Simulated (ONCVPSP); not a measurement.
# Germanium: generating and testing an ONCV potential

Task: generate the file, and judge it by its errors in other configurations, its logarithmic derivatives, its ghosts and its cutoff.

Method: ONCVPSP 4.0.1.1 (patched build), PBEsol, scalar-relativistic.

## 1. The design

The settings as typed:

```json
{"element": "germanium (Ge, Z = 32)", "type": "optimised norm-conserving Vanderbilt (ONCV)", "frozen core": "[Ne]", "valence charge": "22", "reference configuration": "3s2 3p6 3d10 4s2 4p2", "partial waves": "3s+4s: rc 1.10 bohr, ncon 4, nbas 8, qcut 10.6 1/bohr, 2 projectors; 3p+4p: rc 0.90 bohr, ncon 4, nbas 9, qcut 14.1 1/bohr, 2 projectors; 3d: rc 0.90 bohr, ncon 3, nbas 8, qcut 17.1 1/bohr, 3 projectors, debl 1.3 Ha", "local potential": "polynomial inside 0.65 bohr (lpopt 2, dvloc0 1 Ha)", "core correction": "not asked for"}
```

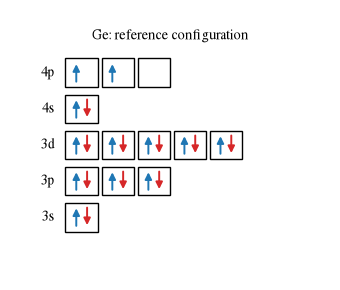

The outer shells as boxes. The arrows follow Hund's rule for the drawing; the calculation itself is spin-unpolarised.

An earlier all-electron run gives the scale for the radii.

All-electron outer shells of the reference configuration (PBEsol, scalar-relativistic, ld1.x):

| shell | level (eV) | outermost node (bohr) | outermost maximum (bohr) |
| --- | --- | --- | --- |
| 2s | -1370.64 | 0.06 | 0.18 |
| 2p | -1198.08 | – | 0.14 |
| 3s | -168.12 | 0.26 | 0.54 |
| 3p | -115.43 | 0.23 | 0.54 |
| 3d | -29.31 | – | 0.50 |
| 4s | -11.74 | 0.77 | 1.75 |
| 4p | -3.90 | 0.82 | 2.22 |

## 2. The generation run

File Ge.dat:

```
# ATOM AND REFERENCE CONFIGURATION
# atsym  z   nc   nv     iexc    psfile
  Ge 32.00    3    5  -116133      upf
#
#   n    l    f
    1    0    2.00
    2    0    2.00
    2    1    6.00
    3    0    2.00
    3    1    6.00
    3    2   10.00
    4    0    2.00
    4    1    2.00
#
# PSEUDOPOTENTIAL AND OPTIMIZATION
# lmax
    2
#
#   l,   rc,      ep,       ncon, nbas, qcut
    0    1.10    0.00    4    8   10.60
    1    0.90    0.00    4    9   14.10
    2    0.90    0.00    3    8   17.10
#
# LOCAL POTENTIAL
# lloc, lpopt,  rc(5),   dvloc0
    4    2    0.65    1.00
#
# VANDERBILT-KLEINMAN-BYLANDER PROJECTORs
# l, nproj, debl
    0    2    2.00
    1    2    3.10
    2    3    1.30
#
# MODEL CORE CHARGE
# icmod, fcfact, rcfact
    0    0.00    0.00
#
# LOG DERIVATIVE ANALYSIS
# epsh1, epsh2, depsh
   -8.00    5.00    0.04
#
# OUTPUT GRID
# rlmax, drl
    6.00    0.01
#
# TEST CONFIGURATIONS
# ncnf
    4
# nvcnf
#   n    l    f
    5
    3    0    2.00
    3    1    6.00
    3    2   10.00
    4    0    2.00
    4    1    1.00
#
    5
    3    0    2.00
    3    1    6.00
    3    2   10.00
    4    0    2.00
    4    1    0.00
#
    5
    3    0    2.00
    3    1    6.00
    3    2   10.00
    4    0    1.00
    4    1    0.00
#
    5
    3    0    2.00
    3    1    6.00
    3    2   10.00
    4    0    0.00
    4    1    4.00
#
```

Started as:

```sh
$ oncvpsp.x < Ge.dat > Ge.out
```

The output, Ge.out (without the consistency checks and plot data):

```text
ONCVPSP  (Optimized Norm-Conservinng Vanderbilt PSeudopotential)
scalar-relativistic version 4.0.1.1, modified

#   n    l    f        energy (Ha)
    1    0    2.00    -4.0247926E+02
    2    0    2.00    -5.0369946E+01
    2    1    6.00    -4.4028549E+01
    3    0    2.00    -6.1781554E+00
    3    1    6.00    -4.2418163E+00
    3    2   10.00    -1.0772108E+00
    4    0    2.00    -4.3157489E-01
    4    1    2.00    -1.4321623E-01

Reference configufation results
  iterations    26
  all-electron total energy (Ha)   -2.09729404D+03

Begin loop to  construct optimized pseudo wave functions
and semi-local pseudopoentials for all angular momenta

Calculating optimized projector #   1

 for l=   0

    Fraction of norm inside rc  0.961659
    Optimizing pswf for qcut=  10.62 a_B^-1,  ecut=  56.37 Ha
    Residual kinetic energy error=  8.93D-06 Ha

    Energy error per electron        Cutoff
         Ha          eV             Ha
         0.01000     0.27211       17.22
         0.00100     0.02721       39.10
         0.00010     0.00272       48.01
         0.00001     0.00027       56.45

Calculating optimized projector #   2

 for l=   0

    Fraction of norm inside rc  0.063115
    Optimizing pswf for qcut=  10.62 a_B^-1,  ecut=  56.37 Ha
    Residual kinetic energy error=  1.50D-05 Ha

    Energy error per electron        Cutoff
         Ha          eV             Ha
         0.01000     0.27211       13.84
         0.00100     0.02721       36.95
         0.00010     0.00272       48.45
         0.00001     0.00027       60.00

Calculating optimized projector #   1

 for l=   1

    Fraction of norm inside rc  0.845594
    Optimizing pswf for qcut=  14.09 a_B^-1,  ecut=  99.32 Ha
    Residual kinetic energy error=  1.09D-07 Ha

    Energy error per electron        Cutoff
         Ha          eV             Ha
         0.01000     0.27211       48.66
         0.00100     0.02721       61.34
         0.00010     0.00272       72.25
         0.00001     0.00027       80.74

Calculating optimized projector #   2

 for l=   1

    Fraction of norm inside rc  0.020718
    Optimizing pswf for qcut=  14.09 a_B^-1,  ecut=  99.32 Ha
    Residual kinetic energy error=  1.08D-07 Ha

    Energy error per electron        Cutoff
         Ha          eV             Ha
         0.01000     0.27211       31.89
         0.00100     0.02721       46.49
         0.00010     0.00272       58.81
         0.00001     0.00027       68.99

   Wellstate for l =  2  n =  4
     eigenvalue =   0.2228
     asymptotic potential =   0.7228
     half-point radius =  7.0242

   Wellstate for l =  2  n =  5
     eigenvalue =   1.5228
     asymptotic potential =   2.0228
     half-point radius =  3.8741

Calculating optimized projector #   1

 for l=   2

    Fraction of norm inside rc  0.736031
    Optimizing pswf for qcut=  17.11 a_B^-1,  ecut= 146.34 Ha
    Residual kinetic energy error=  3.49D-06 Ha

    Energy error per electron        Cutoff
         Ha          eV             Ha
         0.01000     0.27211       99.61
         0.00100     0.02721      116.07
         0.00010     0.00272      129.56
         0.00001     0.00027      140.52

Calculating optimized projector #   2

 for l=   2

    Fraction of norm inside rc  0.015129
    Optimizing pswf for qcut=  17.11 a_B^-1,  ecut= 146.34 Ha
    Residual kinetic energy error=  1.62D-07 Ha

    Energy error per electron        Cutoff
         Ha          eV             Ha
         0.01000     0.27211       66.41
         0.00100     0.02721       91.66
         0.00010     0.00272      111.10
         0.00001     0.00027      126.19

Calculating optimized projector #   3

 for l=   2

    Fraction of norm inside rc  0.035596
    Optimizing pswf for qcut=  17.11 a_B^-1,  ecut= 146.34 Ha
    Residual kinetic energy error=  1.03D-06 Ha

    Energy error per electron        Cutoff
         Ha          eV             Ha
         0.01000     0.27211       81.99
         0.00100     0.02721      104.79
         0.00010     0.00272      122.21
         0.00001     0.00027      135.41

Construct Vanderbilt / Kleinmman-Bylander projectors

B matrix Hermiticity error, ll=   0
   1   2    1.0098E-03

  Orthonormal projector coefficients  1.2627E+01  3.3582E+00

B matrix Hermiticity error, ll=   1
   1   2    4.9836E-04

  Orthonormal projector coefficients  1.8406E+00 -1.0194E+00

B matrix Hermiticity error, ll=   2
   1   2    9.7320E-05
   1   3   -3.2653E-04
   2   3    2.7133E-05

  Orthonormal projector coefficients -2.8849E+01 -1.1928E+01 -2.3719E+00

Pseudoatom total energy -292.169574

Diagnostic tests using Vanderbilt-Kleinman-Bylander pseudopotentials
  1 or more projectors used as specified by nproj input data

   l    rcore       rmatch      e in        delta e   norm test  slope test

   0   1.1006571   1.1340755  -6.1781554   0.0000157   1.0003123   1.0002842
   0   1.1006571   1.1340755  -0.4315749   0.0000142   1.0000627   1.0000483

   1   0.9034803   0.9309119  -4.2418163  -0.0000003   1.0002785   1.0003214
   1   0.9034803   0.9309119  -0.1432162   0.0000169   1.0001781   1.0001442

   2   0.9034803   0.9309119  -1.0772108  -0.0000913   1.0002126   1.0001990
   2   0.9034803   0.9309119   0.2227892  -0.0000399   1.0003862   1.0003862
   2   0.9034803   0.9309119   1.5227892  -0.0000099   1.0004833   1.0004833

 Testing for bound ghosts
   n   l    E NL Schr. Eq   E Basis Diag.   E Cutoff

   1   0       -6.178140       -6.178136    218.30
   2   0       -0.431561       -0.298274    218.30

   2   1       -4.241817       -4.241666    484.90
   3   1       -0.143199        0.476549    484.90

   3   2       -1.077302       -1.070882    543.03

 Testing for highly-localized positive-energy ghosts
       l    <radius>/rc     E Basis Diag.   E Cutoff

Test configuration 0

   n   l     f        eae           eps        diff
   1   0  2.0000 -402.47925915
   2   0  2.0000  -50.36994596
   2   1  6.0000  -44.02854919
   3   0  2.0000   -6.17815540   -6.17813967    1.57D-05
   3   1  6.0000   -4.24181632   -4.24181666   -3.42D-07
   3   2 10.0000   -1.07721084   -1.07730217   -9.13D-05
   4   0  2.0000   -0.43157489   -0.43156072    1.42D-05
   4   1  2.0000   -0.14321623   -0.14319932    1.69D-05

    Total energies and differences
      AE_ref= -2.09729404D+03  AE_tst= -2.09729404D+03  dif=  0.00D+00
      PS_ref= -2.92169574D+02  PS_tst= -2.92169574D+02  dif= -3.13D-12
      PSP excitation error=  3.13D-12

Test configuration 1

   n   l     f        eae           eps        diff
   1   0  2.0000 -402.81481964
   2   0  2.0000  -50.70273372
   2   1  6.0000  -44.36169648
   3   0  2.0000   -6.51055147   -6.51049403    5.74D-05
   3   1  6.0000   -4.57423367   -4.57415324    8.04D-05
   3   2 10.0000   -1.40889149   -1.40899679   -1.05D-04
   4   0  2.0000   -0.73106627   -0.73104028    2.60D-05
   4   1  1.0000   -0.41368296   -0.41364955    3.34D-05

    Total energies and differences
      AE_ref= -2.09729404D+03  AE_tst= -2.09702014D+03  dif=  2.74D-01
      PS_ref= -2.92169574D+02  PS_tst= -2.91895662D+02  dif=  2.74D-01
      PSP excitation error= -1.12D-05

Test configuration 2

   n   l     f        eae           eps        diff
   1   0  2.0000 -403.22436181
   2   0  2.0000  -51.10592045
   2   1  6.0000  -44.76566347
   3   0  2.0000   -6.91266269   -6.91258105    8.16D-05
   3   1  6.0000   -4.97630339   -4.97609173    2.12D-04
   3   2 10.0000   -1.80910453   -1.80927167   -1.67D-04
   4   0  2.0000   -1.07613442   -1.07609101    4.34D-05

    Total energies and differences
      AE_ref= -2.09729404D+03  AE_tst= -2.09645239D+03  dif=  8.42D-01
      PS_ref= -2.92169574D+02  PS_tst= -2.91327884D+02  dif=  8.42D-01
      PSP excitation error= -4.39D-05

Test configuration 3

   n   l     f        eae           eps        diff
   1   0  2.0000 -403.75293915
   2   0  2.0000  -51.62171909
   2   1  6.0000  -45.28256486
   3   0  2.0000   -7.42891696   -7.42913330   -2.16D-04
   3   1  6.0000   -5.49206982   -5.49200326    6.66D-05
   3   2 10.0000   -2.31953567   -2.32017963   -6.44D-04
   4   0  1.0000   -1.48424128   -1.48417580    6.55D-05

    Total energies and differences
      AE_ref= -2.09729404D+03  AE_tst= -2.09517392D+03  dif=  2.12D+00
      PS_ref= -2.92169574D+02  PS_tst= -2.90049322D+02  dif=  2.12D+00
      PSP excitation error= -1.31D-04

Test configuration 4

   n   l     f        eae           eps        diff
   1   0  2.0000 -402.60771578
   2   0  2.0000  -50.49327728
   2   1  6.0000  -44.15183350
   3   0  2.0000   -6.30569103   -6.30597437   -2.83D-04
   3   1  6.0000   -4.36892632   -4.36931377   -3.87D-04
   3   2 10.0000   -1.20061215   -1.20120972   -5.98D-04
   4   1  4.0000   -0.19141694   -0.19140075    1.62D-05

    Total energies and differences
      AE_ref= -2.09729404D+03  AE_tst= -2.09669824D+03  dif=  5.96D-01
      PS_ref= -2.92169574D+02  PS_tst= -2.91573745D+02  dif=  5.96D-01
      PSP excitation error= -2.99D-05
```

Run time: 6.7 s. Hardware: 1 thread of AMD EPYC 7R43, shared host.

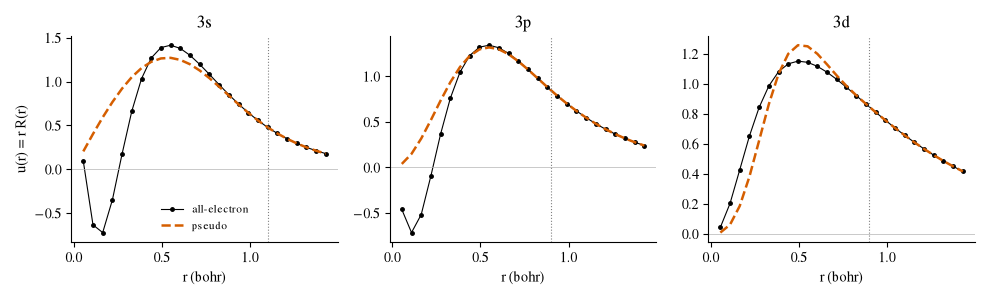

All-electron and pseudo partial waves (3s, 3p, 3d), with the matching radii dotted. The curves join 26 sampled radii, too few to resolve the innermost nodes.

## 3. Transferability, from the output's test configurations

The tests as a table, with energies relative to 3s2 3p6 3d10 4s2 4p2.

```tsv
valence configuration	charge	ΔE all-electron (eV)	error AE − PS (meV)
3s2 3p6 3d10 4s2 4p1	+1	7.453	-0.3
3s2 3p6 3d10 4s2 4p0	+2	22.902	-1.2
3s2 3p6 3d10 4s1 4p0	+3	57.691	-3.6
3s2 3p6 3d10 4s0 4p4	0	16.213	-0.8
```

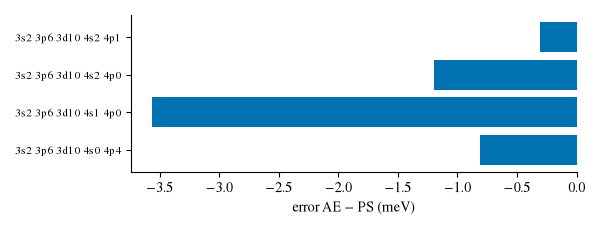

Error of the potential in each test configuration.

## 4. Does it scatter like the atom?

Taken from the files of the generation run. The phase is arctan(r·R′/R) of the radial function R, unwrapped, with energies in Ha. A pole is an energy at which the radial function vanishes at the test radius. The pseudo phase is shifted by a multiple of π to meet the all-electron one at the reference energy. Levels narrower than the energy grid can be missing from the poles. The last column is the largest difference on the grid between −0.5 and +0.5 Ha.

| channel | radius (bohr) | reference (Ha) | poles AE | poles PS | window around the reference with phases within 0.05 rad (Ha) | largest difference near zero (rad) |
| --- | --- | --- | --- | --- | --- | --- |
| s | 1.11 | -0.43 | -5.50 | -5.50 | the whole range | 0.000 |
| p | 0.91 | -0.14 | -1.82 | -1.82 | the whole range | 0.000 |
| d | 0.91 | -1.08 | 1.16 | 1.16 | the whole range | 0.000 |

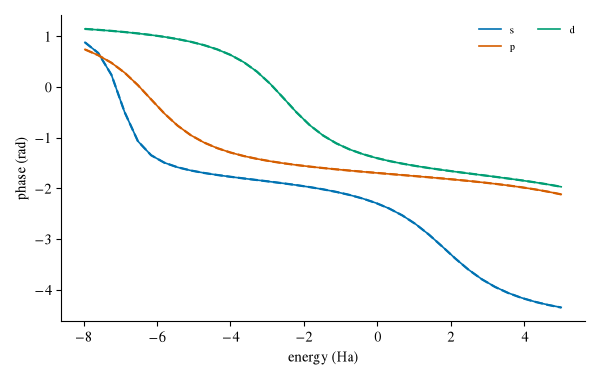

Phases by channel: all-electron solid, pseudo dashed.

## 5. Convergence and ghost test

Read off the output, the cutoffs (Ha) at which the residual kinetic energy of the hardest occupied pseudo-wave falls to 1 and 0.1 mHa per electron: 116 Ha and 130 Ha.

The program's own ghost test: no bound ghost flagged; no localised positive-energy state flagged.

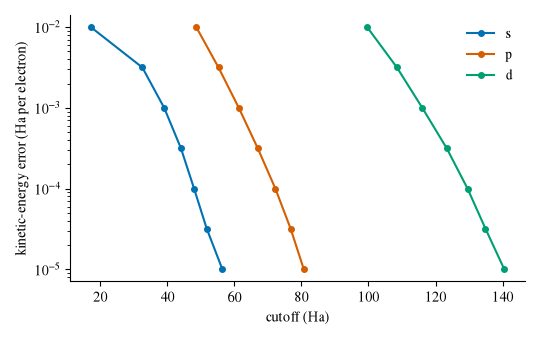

Convergence profile of the first projector's wave in each channel.

## 6. Results

| quantity | value |
| --- | --- |
| cutoffs for 1 and 0.1 mHa per electron, occupied waves | 116 Ha and 130 Ha |
| bound ghosts | none found |
| GHOST(+) flags | none at low energy |
| largest test error (AE − PS) | -3.6 meV, for 3s2 3p6 3d10 4s1 4p0 |
| largest phase difference near zero energy, channels read | 0.000 rad |

**Reading.** By total energies transferability is very good: the largest error is 3.6 meV on 57.7 eV, for 3s2 3p6 3d10 4s1 4p0. It counts as very hard, with 116 Ha needed at the looser tolerance. At the looser tolerance the 3d wave is the slowest; 3p needs 61 Ha. It is free of bound ghosts as far as tested. Near zero energy the phases of the channels with partial waves agree within 0.001 rad.
